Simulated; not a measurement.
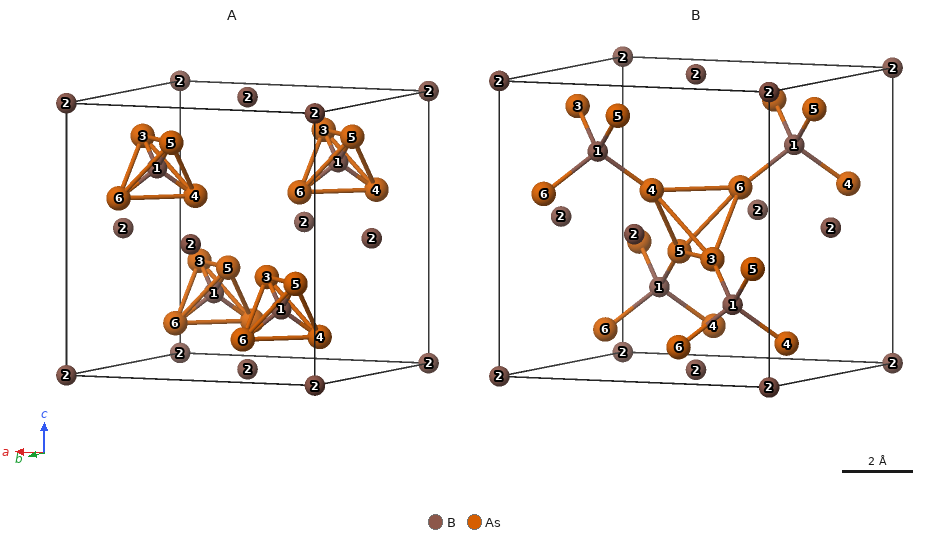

Two geometries of a crystal of BAs₂ (a generated structure, set up in F-43m) (coarse preliminary run), drawn at one scale. One is the start of a relaxation, the other its converged end. A ball-and-stick model of the conventional cell (4 times the calculation's cell), seen from a free direction. Lengths and directions refer to the drawn axes.

Theory: DFT PBE, scalar-relativistic, plane waves, PAW. Set-up: plane-wave cutoff 420 eV; k-point mesh 4 × 4 × 4; occupations gaussian; smearing width 0.1 eV; no spin polarisation; cell and atoms relaxed; force threshold 0.04 eV/Å; at most 70 steps.

### Which geometry has the lower energy?

Structure B is the relaxed one. The energy falls by 22.541 eV per cell of the calculation in 4 accepted moves (5 points after the start). Largest force component: 18 eV/Å at the start, 0.0091 eV/Å at the end. The pressure goes from 79.02 to 0.23 GPa. At 1 point the geometry stayed and the basis and grid were re-selected for the new cell (energy shift of 25.3 meV per cell of the calculation at most each time). The largest moves relative to the cell, 0.46 Å, are those of As3, As4, As5 and As6. As5 goes along [−1 1 1]. B stays in place. Cell: a = b = c 7.828 → 8.498 Å (+8.6 %). Volume +28.0 %. Near-neighbour distances that change, for instance: As3–As4 2.349 → 3.305 Å, B1–As3 1.439 → 2.024 Å, As3–As4 (another image) 3.186 → 2.704 Å. Bonds break, among them: As3–As4 (2.35 → 3.30 Å), As3–As5 (2.35 → 3.30 Å), As3–As6 (2.35 → 3.30 Å), As4–As5 (2.35 → 3.30 Å). The space group stays F-43m (No. 216). The run took 44 s on 1 thread of Intel(R) Xeon(R) Processor @ 2.50GHz (Skylake/Cascade Lake), with other jobs on the host, peak memory 0.41 GiB.
